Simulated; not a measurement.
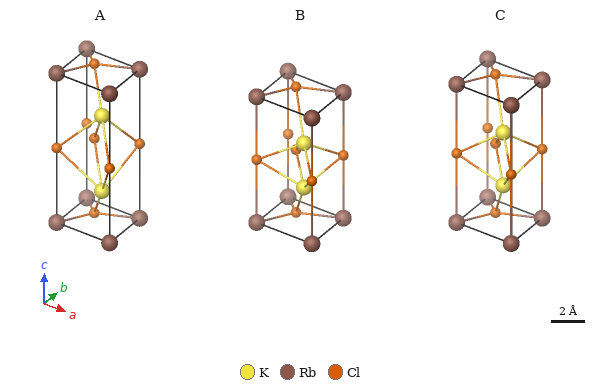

3 geometries from one relaxation of crystalline K2RbCl3 (built on the Ce2CuGe3-187 type type), in shuffled order. The picture is a ball-and-stick view of the cell of the calculation, seen from a free direction.

Computed with DFT, PBEsol, plane waves, PAW. Settings: plane-wave cutoff 420 eV; k-point mesh 6 × 6 × 2; occupations fermi dirac; smearing width 0.03 eV; no spin polarisation; cell and atoms relaxed; force threshold 0.01 eV/Å; at most 120 steps.

### Put them in the order of the run, from the start to the converged end.

A, C, B. They are steps 0, 3, 11, at +2.477 eV per cell of the calculation, +0.332 eV per cell of the calculation relative to the last. After 10 accepted moves (11 points after the start) the energy has fallen by 2.477 eV per cell of the calculation. Largest force component: 1.7 eV/Å at the start, 0.00023 eV/Å at the end. The pressure goes from 0.71 to 0.00 GPa. At 1 point the geometry stayed and the basis and grid were re-selected for the new cell (energy shift of less than 0.05 meV per cell of the calculation at most each time). The largest moves relative to the cell, 0.61 Å, are those of K atoms. Rb and Cl stay in place. The drawn cell changes as follows: a = b 5.114 → 5.340 Å (+4.4 %), c 9.557 → 8.053 Å (−15.7 %); the volume changes by −8.1 %. Near-neighbour distances that change, for instance: K–K 4.815 → 2.831 Å, Cl–Rb 4.778 → 4.027 Å, Cl–K 3.810 → 3.393 Å, Cl–K 3.786 → 4.040 Å. The space group stays P-6m2 (No. 187).

Timing: the PBEsol relaxation behind this (6 atoms in its input) took 66 s of wall time on 2 threads of Arm Neoverse N1, with a peak memory of 0.43 GiB. Launch command: `dft run input.yaml --threads 2 --pin off --max-ram 2211MiB --backend cpu --events-out ev --progress --plain --runs-dir out`. The host was shared with other jobs. The program was a development build.
